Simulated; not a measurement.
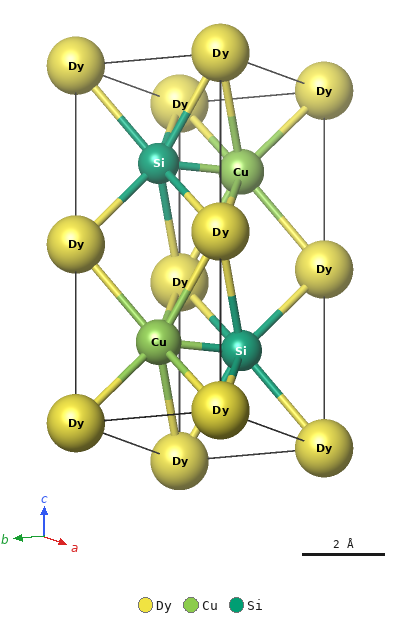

**Figure 1.** The input geometry (ball-and-stick view of the cell of the calculation, seen at an oblique angle).

**Run report: DyCuSi, geometry relaxation (part 1 of 4)**

System: DyCuSi (P6₃/mmc, 6 atoms in the cell).
Method: DFT PBE+U, scalar-relativistic, plane waves, PAW, Ueff = 6 eV on Dy f, spin-polarised.

The run did not end well.

## Input
```yaml
crystal:
  lattice:
    - [3.6767597999, 0.0, 0.0]
    - [-1.8383798999, 3.1841673904, 0.0]
    - [0.0, 0.0, 9.4297131787]
  atoms:
    - { symbol: Dy, position: [0.0, 0.0, 0.0], spin: 5.62 }
    - { symbol: Dy, position: [0.0, 0.0, 0.5], spin: -5.62 }
    - { symbol: Cu, position: [0.3333333333, 0.6666666667, 0.25] }
    - { symbol: Cu, position: [0.6666666667, 0.3333333333, 0.75] }
    - { symbol: Si, position: [0.3333333333, 0.6666666667, 0.75] }
    - { symbol: Si, position: [0.6666666667, 0.3333333333, 0.25] }
basis:
  ecutwfc: 420
  ecutrho_ratio: 4
kpoints:
  mp_grid: { grid: [8, 8, 4] }
hamiltonian:
  xc: pbe
  hubbard: { sites: [{ species: Dy, l: f, u_eff: 6.0 }] }
scf:
  occupations: { method: gaussian, width: 0.05 }
  lower_state_search: "off"
output:
  forces: true
  stress: true
  eigenvalues: true
  populations: true
magnetization:
  spin_polarized: true
relax:
  f_tol: 0.015
  max_steps: 40
  cell: { stress_tol: 0.15, fix: [volume] }
checkpoint:
  read: start.run
  write: ck
  compress: false
  write_wavefunctions: false
  write_every: 100000
```

Run on 8 threads of Arm Neoverse N1, 98 GiB of memory available, shared host.

Launched with:
```bash
dft run input.yaml --threads 8 --pin off --max-ram 12288MiB --backend cpu --events-out ev --progress --plain --runs-dir out
```

## The program's output
```
Warning: checkpoint.read: spin seed differs: saved cf98f8fb897e…, current ff61c2c51e97…; the loaded state replaces the seed-built initial guess (but the starting_ns of a DFT+U solve that opens without the state's occupation matrices), so the run may converge into the producing seed's basin, or, where the symmetry group that follows from this deck's starting moments and starting_ns does not hold the saved magnetisation, lose that magnetisation at its first build. Where atoms have moved since the state was saved, this difference can also decide whether moments are moved with them. A self-consistent run of this deck without the state starts from its starting moments and, under a DFT+U term, its starting_ns
checkpoint.read: the saved state is not known to keep all of this run's symmetry; the run is made under 4 of its 12 symmetry operations, on 78 k-points of its mesh in the place of 35
Dy: projections on atomic orbitals take those of the free atom [Kr 4d10] 4f10 5s2 5p6 5d0 6s2, of charge +0.00 (hamiltonian.pseudopotentials.projection_atoms); the dataset's partial waves leave at most 3.1e-4 of an orbital's norm unspanned inside its sphere
Cu: projections on atomic orbitals take those of the free atom [Ne] 3s2 3p6 3d10 4s1, of charge +0.00 (hamiltonian.pseudopotentials.projection_atoms); the dataset's partial waves leave at most 2.0e-6 of an orbital's norm unspanned inside its sphere
Si: projections on atomic orbitals take those of the free atom [Ne] 3s2 3p2, of charge +0.00 (hamiltonian.pseudopotentials.projection_atoms); the dataset's partial waves leave at most 6.1e-8 of an orbital's norm unspanned inside its sphere
Engine: dft, aarch64-unknown-linux-gnu
Pseudopotentials: kind: paw
Pseudopotential: Dy, paw, valence charge 20, recommended cutoff 420 eV (normal), Dy.paw
Pseudopotential: Cu, paw, valence charge 19, recommended cutoff 420 eV (normal), Cu.paw
Pseudopotential: Si, paw, valence charge 4, recommended cutoff 420 eV (normal), Si.paw
Functional definition: PBE
  parameter kappa = 0.804
  parameter beta = 0.06672455060314922
  exchange = pbe_x(kappa = kappa, mu = beta*pi^2/3)
  correlation = pbe_c(beta = beta)
Crystal: 6 atoms, lattice volume = 110.398 Å³
Basis set: ecut = 420 eV, 2167 PW (Γ), exchange–correlation on 50×50×128 points (8 copies of the dense FFT grid, shifted against one another)
Bands: 59, of which v1, the nominal top of the filled ones, is band 43 counted from 1 (42 counted from 0)
Symmetry: 4 space group operations
k-points: 78 of 256
Non-local potential: Dy, projectors of the file, l = 0: 3, l = 1: 2, l = 2: 2, l = 3: 3
Non-local potential: Cu, projectors of the file, l = 0: 3, l = 1: 2, l = 2: 3, l = 3: 1
Non-local potential: Si, projectors of the file, l = 0: 2, l = 1: 2, l = 2: 2
PAW form: soft (Blöchl's): semilocal exchange-correlation on the pseudo side does not see the compensation charge
PAW one-centre angular grid: Dy, 590 points (default); XC on 64 Gauss nodes
PAW one-centre angular grid: Cu, 590 points (default); XC on 64 Gauss nodes
PAW one-centre angular grid: Si, 110 points (default); XC on 64 Gauss nodes
Initial density: read from a saved state, or passed on in memory by an earlier SCF of this step, an earlier step, the calling program or the single point that the run made first
Stability of the state it starts from, as read at its close in the collinear treatment: not read negative (Ritz values of 1 − χ₀K, real part plus size of imaginary part, from 0.021 to 0.021, by its mixing steps under the symmetry group of the SCF that read it); nothing settles its magnetic order
Starting moments: Σ|m| = 11.24 μB on 2 of 6 sites; this step starts from the density that it was given
Initial wavefunctions: pseudopotential atomic-orbital guess
Functional: x = pbe(κ = 0.804, μ = 0.2195149727645171), c = pbe(β = 0.06672455060314922)
iter 1 solved again at ethr=3.25e-8 eV; its pass at ethr=3.10e-3 eV (dr2=2.80e-5 eV) is discarded
SCF iter   1: F=—  HF=-35733.148965 eV  |F-HF|=—  |Δ(HF+E_count)|=         —  Δρ=1.89e-6 (↑1.89e-6 ↓1.88e-6)  dr2=4.76e-9  dr2_m=1.80e-9  M=-0.000 μB ∫|m|=10.510 μB  β_m=0.30  ethr=3.25e-8  ⟨swp⟩=4.1  Hψ=71328  notcnv=0
preconditioner: auto → Kerker (q_TF=auto, 2.617 Å⁻¹)  [metal: Δε(μ)=0.008 eV  Ē_g=11.384 eV  σ=0.050 eV  W_gap=0.09  n_scr=36 (ndim 8)  ℏωp=28.7 eV  f_vac=0.000  D(μ)=3.32/eV (n_scr^D=24)]
spin=Collinear: Kerker preconditioning applied to the charge; magnetization (m = ρ↑ − ρ↓) channel mixes plain (no charge-response kernel on spin).
SCF iter   2: F=-35733.148965 eV  HF=-35733.148965 eV  |F-HF|=2.32e-8  |Δ(HF+E_count)|=   8.40e-8  Δρ=1.54e-6 (↑1.54e-6 ↓1.54e-6)  dr2=2.21e-9  dr2_m=1.49e-9  M=-0.000 μB ∫|m|=10.510 μB  ethr=5.54e-12  ⟨swp⟩=9.0  Hψ=42002  notcnv=0
SCF 1 converged in 2 iterations: F = -35733.148965 eV  dr2 = 2.21e-9
  greatest PAW one-centre occupation: 1.000 electrons in one spin orbital (limit 2), on the Dy atom at site 1 (counted from 0), in its partial waves of l = 0
relax step   1: F+E_penalty+E_count = -35733.14896507 eV  Δ(F+E_penalty+E_count) = +0.000e0 eV  max|allowed force component| = 3.361e-3 eV/Å  Δτ_max = 0.0000 Å  P = +9.386 GPa  Ω = 110.398 Å³  fix = [volume]  reactions: volume +9.386 GPa  (2 SCF iters, dr2 threshold 1.00e-7 eV, accepted)
Basis set: ecut = 420 eV, 2193 PW (Γ), exchange–correlation on 50×50×128 points (8 copies of the dense FFT grid, shifted against one another)
Initial density: handed on by an earlier stage of this run
Initial wavefunctions: those handed on with the density
iter 1 solved again at ethr=1.02e-4 eV; its pass at ethr=3.10e-3 eV (dr2=8.79e-2 eV) is discarded
SCF iter   1: F=—  HF=-35734.033715 eV  |F-HF|=—  |Δ(HF+E_count)|=         —  Δρ=7.78e-3 (↑7.78e-3 ↓7.78e-3)  dr2=8.79e-2  dr2_m=4.51e-2  M=-0.000 μB ∫|m|=10.513 μB  β_m=0.30  ethr=1.02e-4  ⟨swp⟩=3.1  Hψ=61800  notcnv=0  defer=2
preconditioner: auto → Kerker (q_TF=auto, 2.617 Å⁻¹)  [metal: Δε(μ)=0.006 eV  Ē_g=11.385 eV  σ=0.050 eV  W_gap=0.06  n_scr=36 (ndim 8)  ℏωp=28.7 eV  f_vac=0.000  D(μ)=5.75/eV (n_scr^D=50)]
spin=Collinear: Kerker preconditioning applied to the charge; magnetization (m = ρ↑ − ρ↓) channel mixes plain (no charge-response kernel on spin).
SCF iter   2: F=—  HF=-35734.040177 eV  |F-HF|=—  |Δ(HF+E_count)|=   6.46e-3  Δρ=5.43e-3 (↑5.43e-3 ↓5.43e-3)  dr2=4.24e-2  dr2_m=2.26e-2  M=-0.000 μB ∫|m|=10.514 μB  β_m=0.59  ethr=1.02e-4  ⟨swp⟩=2.0  Hψ=11035  notcnv=0
SCF iter   3: F=—  HF=-35734.053445 eV  |F-HF|=—  |Δ(HF+E_count)|=   1.33e-2  Δρ=2.88e-3 (↑2.88e-3 ↓2.88e-3)  dr2=2.60e-2  dr2_m=1.14e-3  M=-0.000 μB ∫|m|=10.523 μB  β_m=0.47  ethr=4.93e-5  ⟨swp⟩=2.7  Hψ=17480  notcnv=0
SCF iter   4: F=—  HF=-35734.049816 eV  |F-HF|=—  |Δ(HF+E_count)|=   3.63e-3  Δρ=1.03e-3 (↑1.03e-3 ↓1.03e-3)  dr2=3.09e-3  dr2_m=1.79e-5  M=-0.000 μB ∫|m|=10.523 μB  β_m=0.65  ethr=3.02e-5  ⟨swp⟩=2.2  Hψ=17192  notcnv=0
SCF iter   5: F=—  HF=-35734.049454 eV  |F-HF|=—  |Δ(HF+E_count)|=   3.62e-4  Δρ=5.80e-4 (↑5.80e-4 ↓5.80e-4)  dr2=1.07e-3  dr2_m=1.50e-5  M=-0.000 μB ∫|m|=10.526 μB  β_m=0.63  ethr=3.59e-6  ⟨swp⟩=2.1  Hψ=17229  notcnv=0  defer=9
SCF iter   6: F=—  HF=-35734.049339 eV  |F-HF|=—  |Δ(HF+E_count)|=   1.15e-4  Δρ=4.46e-4 (↑4.46e-4 ↓4.46e-4)  dr2=6.20e-4  dr2_m=5.12e-6  M=-0.000 μB ∫|m|=10.527 μB  β_m=0.77  ethr=1.24e-6  ⟨swp⟩=2.4  Hψ=14164  notcnv=0  defer=9
SCF iter   7: F=—  HF=-35734.049242 eV  |F-HF|=—  |Δ(HF+E_count)|=   9.68e-5  Δρ=1.07e-4 (↑1.07e-4 ↓1.07e-4)  dr2=3.96e-5  dr2_m=2.13e-7  M=-0.000 μB ∫|m|=10.527 μB  β_m=0.69  ethr=7.20e-7  ⟨swp⟩=2.0  Hψ=11788  notcnv=0  defer=9
SCF iter   8: F=—  HF=-35734.049231 eV  |F-HF|=—  |Δ(HF+E_count)|=   1.14e-5  Δρ=1.60e-5 (↑1.60e-5 ↓1.60e-5)  dr2=8.19e-7  dr2_m=4.65e-8  M=-0.000 μB ∫|m|=10.527 μB  β_m=0.83  ethr=4.61e-8  ⟨swp⟩=2.2  Hψ=15025  notcnv=0  defer=9
SCF iter   9: F=—  HF=-35734.049231 eV  |F-HF|=—  |Δ(HF+E_count)|=   5.37e-7  Δρ=1.59e-5 (↑1.59e-5 ↓1.58e-5)  dr2=8.67e-7  dr2_m=9.05e-9  M=-0.000 μB ∫|m|=10.527 μB  β_m=0.91  ethr=6.98e-10  ⟨swp⟩=13.2  Hψ=62655  notcnv=0
iter 10 did not close the SCF: its close was put off until two iterations running show no level that it waits for move by more than its bar (scf_convergence_deferred on its scf_iter line)
SCF iter  10: F=-35734.049232 eV  HF=-35734.049231 eV  |F-HF|=1.28e-7  |Δ(HF+E_count)|=   3.01e-7  Δρ=4.35e-6 (↑4.33e-6 ↓4.35e-6)  dr2=4.10e-8  dr2_m=3.48e-9  M=-0.000 μB ∫|m|=10.527 μB  β_m=0.96  ethr=6.98e-10  ⟨swp⟩=5.3  Hψ=42001  notcnv=0
SCF iter  11: F=-35734.049232 eV  HF=-35734.049232 eV  |F-HF|=1.18e-7  |Δ(HF+E_count)|=   4.22e-7  Δρ=2.94e-6 (↑2.94e-6 ↓2.93e-6)  dr2=9.00e-9  dr2_m=2.61e-9  M=-0.000 μB ∫|m|=10.527 μB  ethr=4.76e-11  ⟨swp⟩=3.2  Hψ=33367  notcnv=0
SCF 2 converged in 11 iterations: F = -35734.049232 eV  dr2 = 9.00e-9
[... from here on the iterations of each SCF are left out, up to the last one ...]
relax step   2: F+E_penalty+E_count = -35734.04923203 eV  Δ(F+E_penalty+E_count) = -9.003e-1 eV  max|allowed force component| = 1.552e-2 eV/Å  Δτ_max = 0.0004 Å  P = +6.881 GPa  Ω = 110.398 Å³  energy of the carried Pulay correction = -1.335e-4 eV  fix = [volume]  reactions: volume +6.881 GPa  (11 SCF iters, dr2 threshold 6.00e-7 eV, accepted)
[... from here on the SCF iterations and repeated set-up lines of each step are left out, up to the last step ...]
SCF 3 converged in 10 iterations: F = -35734.663926 eV  dr2 = 1.85e-7
relax step   3: F+E_penalty+E_count = -35734.66392597 eV  Δ(F+E_penalty+E_count) = -6.147e-1 eV  max|allowed force component| = 1.012e-2 eV/Å  Δτ_max = 0.0012 Å  P = +4.957 GPa  Ω = 110.398 Å³  energy of the carried Pulay correction = -2.643e-4 eV  fix = [volume]  reactions: volume +4.957 GPa  (10 SCF iters, dr2 threshold 6.00e-7 eV, accepted)
SCF 4 converged in 12 iterations: F = -35734.992422 eV  dr2 = 3.43e-8
relax step   4: F+E_penalty+E_count = -35734.99242151 eV  Δ(F+E_penalty+E_count) = -3.285e-1 eV  max|allowed force component| = 1.444e-2 eV/Å  Δτ_max = 0.0006 Å  P = +3.399 GPa  Ω = 110.398 Å³  energy of the carried Pulay correction = -3.961e-4 eV  fix = [volume]  reactions: volume +3.399 GPa  (12 SCF iters, dr2 threshold 6.00e-7 eV, accepted)
SCF 5 converged in 21 iterations: F = -35735.125614 eV  dr2 = 5.28e-8
relax step   5: F+E_penalty+E_count = -35735.12561357 eV  Δ(F+E_penalty+E_count) = -1.332e-1 eV  max|allowed force component| = 1.229e-2 eV/Å  Δτ_max = 0.0018 Å  P = +1.783 GPa  Ω = 110.398 Å³  energy of the carried Pulay correction = -5.167e-4 eV  fix = [volume]  reactions: volume +1.783 GPa  (21 SCF iters, dr2 threshold 6.00e-7 eV, accepted)
SCF 6 converged in 9 iterations: F = -35735.142480 eV  dr2 = 1.40e-7
relax step   6: F+E_penalty+E_count = -35735.14247954 eV  Δ(F+E_penalty+E_count) = -1.687e-2 eV  max|allowed force component| = 7.401e-3 eV/Å  Δτ_max = 0.0025 Å  P = +0.447 GPa  Ω = 110.398 Å³  energy of the carried Pulay correction = -5.956e-4 eV  fix = [volume]  reactions: volume +0.447 GPa  (9 SCF iters, dr2 threshold 6.00e-7 eV, accepted)
SCF 7 converged in 9 iterations: F = -35735.145658 eV  dr2 = 1.06e-7
relax step   7: F+E_penalty+E_count = -35735.14565812 eV  Δ(F+E_penalty+E_count) = -3.179e-3 eV  max|allowed force component| = 5.788e-3 eV/Å  Δτ_max = 0.0032 Å  P = +0.964 GPa  Ω = 110.398 Å³  energy of the carried Pulay correction = -5.657e-4 eV  fix = [volume]  reactions: volume +0.964 GPa  (9 SCF iters, dr2 threshold 6.00e-7 eV, accepted)
SCF 8 converged in 10 iterations: F = -35735.146574 eV  dr2 = 2.04e-8
relax step   8: F+E_penalty+E_count = -35735.14657379 eV  Δ(F+E_penalty+E_count) = -9.157e-4 eV  max|allowed force component| = 3.914e-3 eV/Å  Δτ_max = 0.0014 Å  P = +0.782 GPa  Ω = 110.398 Å³  energy of the carried Pulay correction = -5.766e-4 eV  fix = [volume]  reactions: volume +0.782 GPa  (10 SCF iters, dr2 threshold 3.77e-7 eV, accepted)
SCF 9 converged in 77 iterations: F = -35735.146341 eV  dr2 = 5.17e-11
relax step   9: F+E_penalty+E_count = -35735.14634087 eV  Δ(F+E_penalty+E_count) = +2.329e-4 eV  max|allowed force component| = 4.951e-4 eV/Å  Δτ_max = 0.0004 Å  P = +0.795 GPa  Ω = 110.398 Å³  energy of the carried Pulay correction = -5.758e-4 eV  fix = [volume]  (77 SCF iters, rejected (line search))
SCF 10 converged in 9 iterations: F = -35735.146340 eV  dr2 = 2.83e-10
relax step  10: F+E_penalty+E_count = -35735.14634026 eV  Δ(F+E_penalty+E_count) = +2.335e-4 eV  max|allowed force component| = 9.171e-4 eV/Å  Δτ_max = 0.0002 Å  P = +0.789 GPa  Ω = 110.398 Å³  energy of the carried Pulay correction = -5.762e-4 eV  fix = [volume]  (9 SCF iters, rejected (line search))
SCF 11 converged in 5 iterations: F = -35735.146338 eV  dr2 = 1.76e-10
relax step  11: F+E_penalty+E_count = -35735.14633850 eV  Δ(F+E_penalty+E_count) = +2.353e-4 eV  max|allowed force component| = 1.568e-3 eV/Å  Δτ_max = 0.0002 Å  P = +0.785 GPa  Ω = 110.398 Å³  energy of the carried Pulay correction = -5.764e-4 eV  fix = [volume]  (5 SCF iters, rejected (line search))
SCF 12 converged in 5 iterations: F = -35735.146337 eV  dr2 = 3.24e-10
relax step  12: F+E_penalty+E_count = -35735.14633704 eV  Δ(F+E_penalty+E_count) = +2.368e-4 eV  max|allowed force component| = 2.305e-3 eV/Å  Δτ_max = 0.0001 Å  P = +0.784 GPa  Ω = 110.398 Å³  energy of the carried Pulay correction = -5.765e-4 eV  fix = [volume]  (5 SCF iters, rejected (line search))
SCF 13 converged in 6 iterations: F = -35735.146336 eV  dr2 = 4.55e-10
relax step  13: F+E_penalty+E_count = -35735.14633580 eV  Δ(F+E_penalty+E_count) = +2.380e-4 eV  max|allowed force component| = 3.121e-3 eV/Å  Δτ_max = 0.0001 Å  P = +0.783 GPa  Ω = 110.398 Å³  energy of the carried Pulay correction = -5.765e-4 eV  fix = [volume]  (6 SCF iters, rejected (line search))
SCF 14 converged in 4 iterations: F = -35735.146335 eV  dr2 = 4.62e-10
relax step  14: F+E_penalty+E_count = -35735.14633509 eV  Δ(F+E_penalty+E_count) = +2.387e-4 eV  max|allowed force component| = 3.522e-3 eV/Å  Δτ_max = 0.0000 Å  P = +0.783 GPa  Ω = 110.398 Å³  energy of the carried Pulay correction = -5.766e-4 eV  fix = [volume]  (4 SCF iters, rejected (line search))
SCF 15 converged in 4 iterations: F = -35735.146335 eV  dr2 = 1.61e-10
relax step  15: F+E_penalty+E_count = -35735.14633471 eV  Δ(F+E_penalty+E_count) = +2.391e-4 eV  max|allowed force component| = 3.729e-3 eV/Å  Δτ_max = 0.0000 Å  P = +0.783 GPa  Ω = 110.398 Å³  energy of the carried Pulay correction = -5.766e-4 eV  fix = [volume]  (4 SCF iters, rejected (line search))
SCF 16 converged in 2 iterations: F = -35735.146335 eV  dr2 = 4.36e-10
relax step  16: F+E_penalty+E_count = -35735.14633451 eV  Δ(F+E_penalty+E_count) = +2.393e-4 eV  max|allowed force component| = 3.825e-3 eV/Å  Δτ_max = 0.0000 Å  P = +0.782 GPa  Ω = 110.398 Å³  energy of the carried Pulay correction = -5.766e-4 eV  fix = [volume]  (2 SCF iters, rejected (line search))
SCF 17 converged in 3 iterations: F = -35735.146334 eV  dr2 = 4.94e-10
relax step  17: F+E_penalty+E_count = -35735.14633441 eV  Δ(F+E_penalty+E_count) = +2.394e-4 eV  max|allowed force component| = 3.882e-3 eV/Å  Δτ_max = 0.0000 Å  P = +0.782 GPa  Ω = 110.398 Å³  energy of the carried Pulay correction = -5.766e-4 eV  fix = [volume]  (3 SCF iters, rejected (line search))
SCF 18 converged in 2 iterations: F = -35735.146334 eV  dr2 = 8.39e-11
relax step  18: F+E_penalty+E_count = -35735.14633436 eV  Δ(F+E_penalty+E_count) = +2.394e-4 eV  max|allowed force component| = 3.906e-3 eV/Å  Δτ_max = 0.0000 Å  P = +0.782 GPa  Ω = 110.398 Å³  energy of the carried Pulay correction = -5.766e-4 eV  fix = [volume]  (2 SCF iters, rejected (line search))
SCF 19 converged in 2 iterations: F = -35735.146334 eV  dr2 = 5.91e-11
relax step  19: F+E_penalty+E_count = -35735.14633434 eV  Δ(F+E_penalty+E_count) = +2.395e-4 eV  max|allowed force component| = 3.918e-3 eV/Å  Δτ_max = 0.0000 Å  P = +0.782 GPa  Ω = 110.398 Å³  energy of the carried Pulay correction = -5.766e-4 eV  fix = [volume]  (2 SCF iters, rejected (line search))
iter 1 solved again at ethr=6.13e-8 eV; its pass at ethr=3.10e-3 eV (dr2=5.27e-5 eV) is discarded
```

Cost: the PBE+U fixed-volume relaxation behind this (6 atoms in its input) lasted 14 min of wall time on 8 threads of Arm Neoverse N1. The machine was shared with other jobs. The program was a development build.
